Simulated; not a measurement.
Consider CH$_{6}$OSi···NH$_{3}$.

```yaml
atoms:
  - { symbol: Si, position_ang: [-1.2748, 0.5216, -0.6039] }
  - { symbol: N, position_ang: [1.4833, -1.4075, 1.1618] }
  - { symbol: H, position_ang: [-2.0495, 1.1739, -1.7005] }
  - { symbol: H, position_ang: [-2.2432, 0.1823, 0.4782] }
  - { symbol: C, position_ang: [0.0839, 1.6053, 0.0297] }
  - { symbol: H, position_ang: [0.9377, -1.5185, 0.3128] }
  - { symbol: O, position_ang: [-0.5680, -0.8656, -1.1880] }
  - { symbol: H, position_ang: [1.2185, -2.1527, 1.7937] }
  - { symbol: H, position_ang: [2.4550, -1.5552, 0.9188] }
  - { symbol: H, position_ang: [0.6657, 1.0576, 0.7766] }
  - { symbol: H, position_ang: [-0.3293, 2.5061, 0.4908] }
  - { symbol: H, position_ang: [0.7514, 1.9090, -0.7799] }
  - { symbol: H, position_ang: [-1.1306, -1.4564, -1.6901] }
```

The product side of a reaction path; geometry: PBE0-D4/def2-TZVP.

All numbers below come from an electronic-structure code, RKS PBE0-D4/def2-TZVPP.

**What will maps of the electron density and electron localisation function show?**

Si–O (1.66 Å): ρ at the midpoint is about 1.1 e/Å³; the ELF peaks at about 0.90 between the atoms, as expected for a polar covalent bond.
C–Si (1.85 Å): ρ is about 1 e/Å³ halfway; the ELF peaks at about 0.95 between the atoms: a covalent bond.
O–H (0.96 Å): ρ is about 3.8 e/Å³ halfway; the ELF climbs to about 1 towards the hydrogen, as it does in any bond to H; a covalent bond by its length.
C–H (1.09 Å): ρ at the midpoint is about 1.9 e/Å³; the ELF climbs to about 1 towards the hydrogen; a covalent bond by its length.

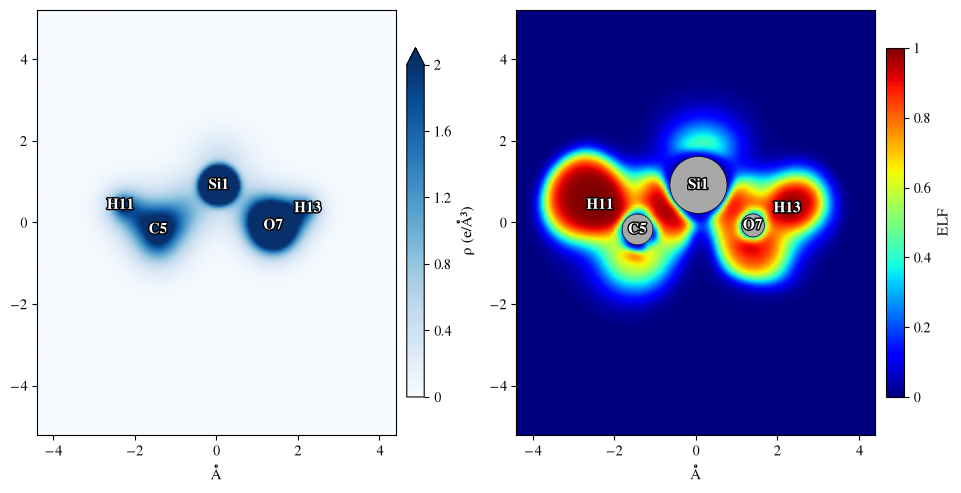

Computed electron density and electron localisation function on the plane of atoms C5, Si1 and O7, in this order. Grey discs cover the atomic cores in the ELF map. 

Time and hardware: the PBE0-D4/def2-TZVPP run behind this (13 atoms in its input) took 2.7 s of wall time on 4 threads of Arm Neoverse V1. The command was `dft run in.yaml --threads 4 --pin off --events-out ev --progress --plain --max-ram 9574MiB`. The host was shared with other jobs. The program was a development build.
